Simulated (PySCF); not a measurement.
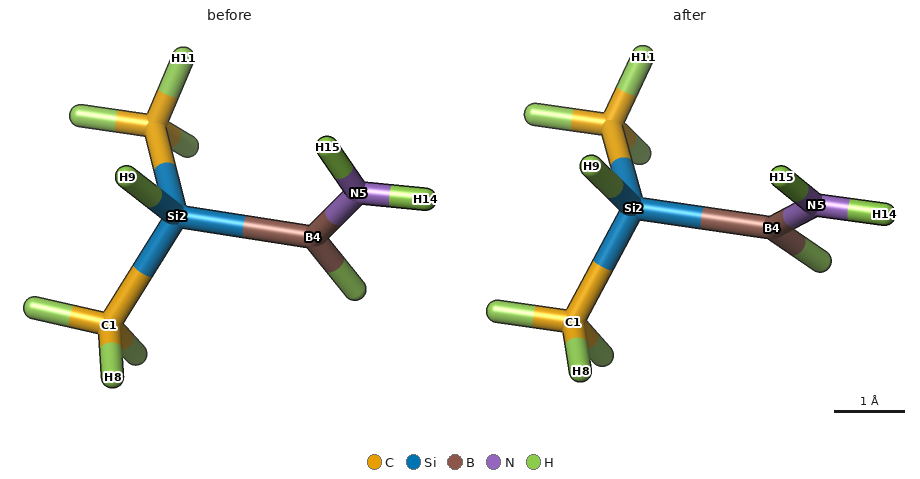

The structure of C2H10BNSi before (left) and after (right) a relaxation, at one scale.

A stick model, seen at a tilt.

The start comes from GFN2-xTB. Its atoms were then displaced at random by about 0.01 Å.

Computed with PBE0-D3(BJ)/def2-SVP geometry optimisation, gas phase (PySCF). 

Describe what moved and what it gained.

Answer. Over 9 geometry steps the energy falls by 19.7 kJ/mol. The largest move after the best rigid fit is that of an H atom, 0.51 Å. By element the largest moves are H 0.51 Å, N 0.22 Å, B 0.16 Å, Si 0.14 Å, C 0.12 Å. Among the contacts that change: C–H 1.054 → 1.101 Å, B–N 1.347 → 1.390 Å, B–H 1.179 → 1.216 Å, C–Si 1.923 → 1.892 Å. Bond angles that change, for instance: B–Si–H 114.1° → 109.9°, C–Si–H 104.1° → 107.9°, C–Si–B 114.3° → 110.8°. Among other motions, groups turn about B–Si by about 20°. Cost: 58 s on 1 thread of Arm Neoverse V1 (shared host).
